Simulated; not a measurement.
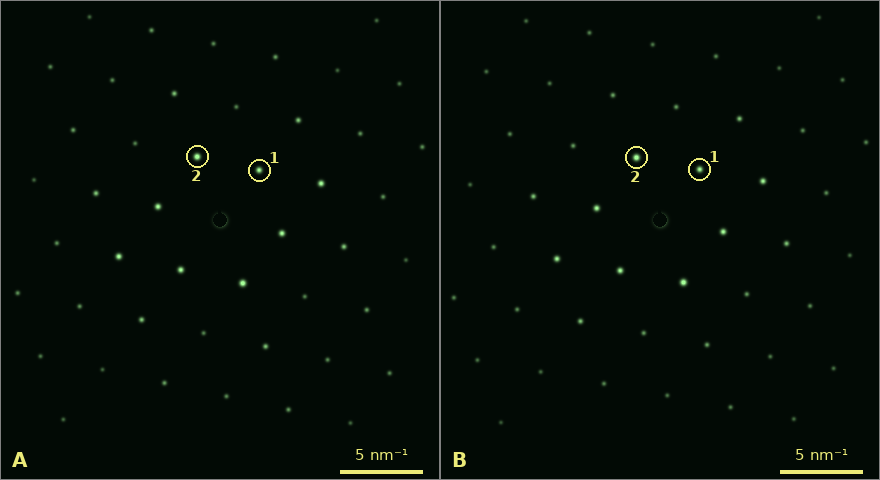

Kinematic electron diffraction patterns (300 kV, B = 0.5 Å², same scale) along [001] of the run's own cell, for the start and the end of one relaxation of B2As with DFT PBE, scalar-relativistic, plane waves, PAW. k mesh 18×18×18. The start is a generated model structure, and the relaxation ends in the nearest stationary point of its symmetry, not necessarily the ground state. Spot 1 is -1 0 0 and spot 2 is -1 -1 0 in both.

Start structure:

```
CELL_PARAMETERS angstrom
1.51533 0.87487 4.21850
-1.51533 0.87487 4.21850
0.00000 -1.74975 4.21850
ATOMIC_POSITIONS crystal
B 0.16905 0.16905 0.16905
B 0.49653 0.49653 0.49653
As 0.00112 0.00112 0.00112
```

Question: Which pattern belongs to the start structure, and which to the relaxed one?

Answer: A is the start: its cell gives d(1) = 2.570 Å, d(2) = 2.424 Å and an angle of 58.0°. B is the relaxed structure, with d(1) = 2.532 Å (-1.5 %), d(2) = 2.443 Å (+0.8 %) and 58.8°.

Question: Name reflections whose intensity changes strongly on relaxation.

Answer: 2 2 0 goes from 19 to 11 % of the strongest spot; 2 1 0 goes from 4.7 to 8.5 % of the strongest spot; 1 3 0 goes from 9.3 to 5.2 % of the strongest spot.

Question: What did the relaxation do to the structure and the energy?

Answer: The volume changed by +21.9 % to 13.63 Å³ an atom; with the mean shift removed, the atoms moved by up to 0.39 Å relative to the cell; the space group stayed R3m (No. 160); the free energy fell by 39 meV an atom. Relaxed cell: a = 5.655 Å, b = 5.655 Å, c = 5.655 Å, α = 30.34°, β = 30.34°, γ = 30.34°.

Cost: the PBE cell relaxation behind this (3 atoms in its input) needed 13 min of wall time on one thread of Arm Neoverse V2, with a peak memory of 0.68 GiB. Command: `dft run input.yaml --threads 1 --pin off --max-ram 2560MiB --backend cpu --events-out ev --progress --plain --runs-dir out`. The host was shared, and the program was a development build.
